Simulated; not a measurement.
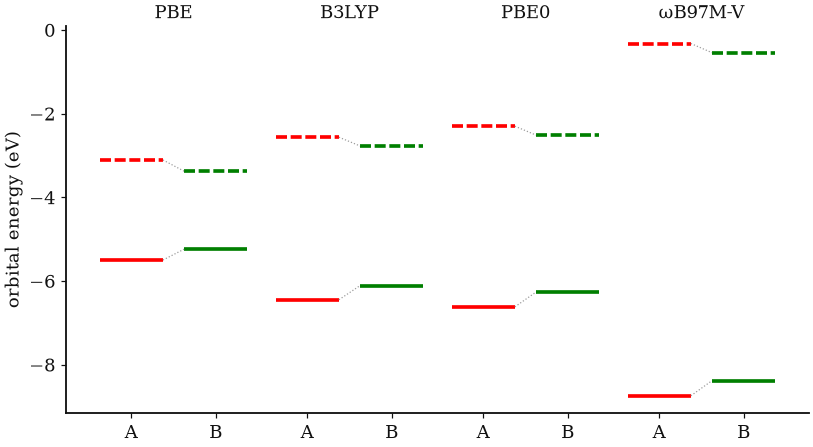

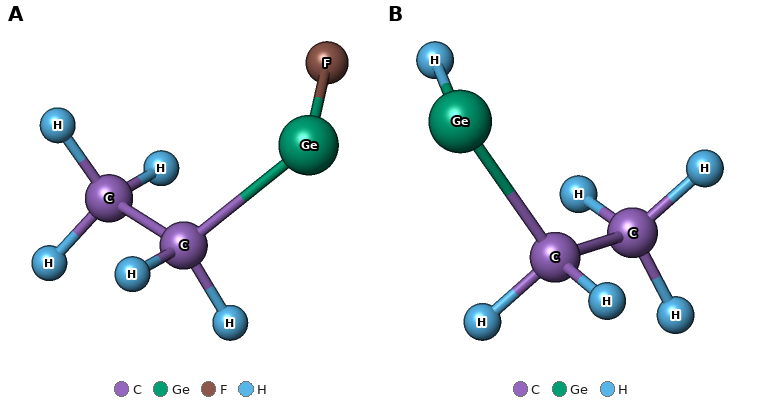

One change: A, C₂H₅FGe (SMILES C[CH2][Ge][F]), becomes B, C₂H₆Ge (SMILES C[CH2][GeH]). F on Ge is replaced by H. HOMO (solid) and LUMO (dashed) computed in def2-TZVPP at PBE0-D4/def2-TZVP geometries, both minima by their frequencies, gas phase.

What does the change do to HOMO and LUMO?

PBE: the HOMO rises by 0.26 eV, the LUMO falls by 0.27 eV, and the separation goes from 2.39 to 1.86 eV. B3LYP: the HOMO rises by 0.34 eV, the LUMO falls by 0.21 eV, and the separation goes from 3.89 to 3.34 eV. PBE0: the HOMO rises by 0.35 eV, the LUMO falls by 0.21 eV, and the separation goes from 4.32 to 3.75 eV. ωB97M-V: the HOMO rises by 0.36 eV, the LUMO falls by 0.22 eV, and the separation goes from 8.42 to 7.84 eV.

Do the functionals agree on the effect?

They agree on the direction for both levels; the HOMO shift lies between 0.26 and 0.36 eV and the LUMO shift between −0.27 and −0.21 eV, while the separations themselves differ by up to 6.0 eV between functionals.

Known limits of this run: one conformer of each flexible molecule.
